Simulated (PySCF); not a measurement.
NMR shielding calculation of LaCl3

LaCl3, computed with GIAO KT2/pcSseg-1 La:def2-TZVP NMR shielding, non-relativistic Hamiltonian with scalar-relativistic core potentials on the heavy atoms, gas phase (PySCF 2.14.0).

The geometry comes from this level: PBE0-D3(BJ)/def2-SVP.

Figures and captions count atoms from 1; PySCF's output counts them from 0.

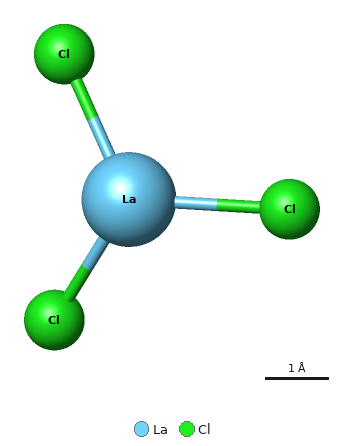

The structure as given in the input (ball-and-stick view, seen at an oblique angle). Sticks mark near contacts.

Input file:
```
{"job": {"kind": "nmr", "xc": "KT2", "basis": {"default": "pcSseg-1", "La": "def2-TZVP"}, "pop": false}, "charge": 0, "multiplicity": 1}
La     0.037330    -0.002554     0.344319
Cl     2.592393     0.013485    -0.162441
Cl    -1.318643     2.158747    -0.091115
Cl    -1.311070    -2.169678    -0.090764
```

The first line tells a small driver script what to run in PySCF; the rest is the geometry in Å.

Machine: 1 CPU thread, shared host.

Log:
```
coarse grid: 28008 points
cycle   1  E = -1422.4701752068  dE = -6.201e+00  |g| = 6.565e-01  |ddm| = 1.203e+01
cycle   2  E = -1422.4555399697  dE =  1.464e-02  |g| = 6.668e-01  |ddm| = 1.999e+00
cycle   3  E = -1422.5833904421  dE = -1.279e-01  |g| = 1.897e-01  |ddm| = 1.073e+00
cycle   4  E = -1422.5934958870  dE = -1.011e-02  |g| = 5.830e-02  |ddm| = 2.547e-01
cycle   5  E = -1422.5945234589  dE = -1.028e-03  |g| = 1.173e-02  |ddm| = 8.339e-02
cycle   6  E = -1422.5945690070  dE = -4.555e-05  |g| = 2.588e-03  |ddm| = 1.726e-02
cycle   7  E = -1422.5945708447  dE = -1.838e-06  |g| = 3.327e-04  |ddm| = 2.631e-03
final grid: 51192 points
cycle   8  E = -1422.5940289653  dE = -3.797e-07  |g| = 7.684e-04  |ddm| = 3.007e-03
cycle   9  E = -1422.5940285172  dE =  4.481e-07  |g| = 1.422e-03  |ddm| = 2.280e-03
cycle  10  E = -1422.5940291226  dE = -6.054e-07  |g| = 1.924e-04  |ddm| = 1.655e-03
cycle  11  E = -1422.5940291350  dE = -1.236e-08  |g| = 1.945e-05  |ddm| = 2.484e-04
cycle  12  E = -1422.5940291350  dE = -8.072e-11  |g| = 1.020e-05  |ddm| = 2.836e-05
```

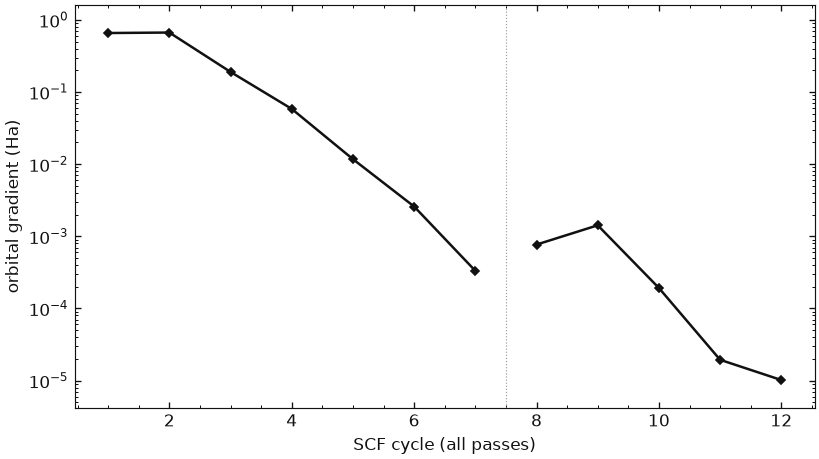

Convergence of the self-consistent field: orbital gradient against the SCF cycle. The dotted line marks the change from a coarse to the final integration grid. The first 7 cycles use a coarse grid, the final grid takes over at cycle 8, and the field converges after 12 cycles in all.

```
converged SCF energy = -1422.5940291350

GIAO shielding tensors (ppm)
atom      isotropic    diamagn.    paramagn.     s11        s22        s33       span
  0 La         nan         nan         nan        nan        nan        nan        nan
  1 Cl     392.726    1150.755    -758.029   -154.526    334.390    998.313   1152.838
  2 Cl     377.501    1150.760    -773.259   -194.819    329.411    997.910   1192.729
  3 Cl     378.689    1150.760    -772.071   -191.539    329.694    997.911   1189.450
```

Results in brief:

```json
{"quantity": "outcome", "value": "converged"}
{"quantity": "total energy", "value": "−1422.594029 hartree"}
{"quantity": "HOMO", "value": "−7.71 eV"}
{"quantity": "LUMO", "value": "−3.59 eV"}
{"quantity": "dipole moment", "value": "3.21 D"}
{"quantity": "wall time", "value": "7.7 s"}
{"quantity": "peak memory", "value": "0.6 GiB"}
```

Notes:

Spin–orbit coupling is left out, which matters for the heavy atoms.
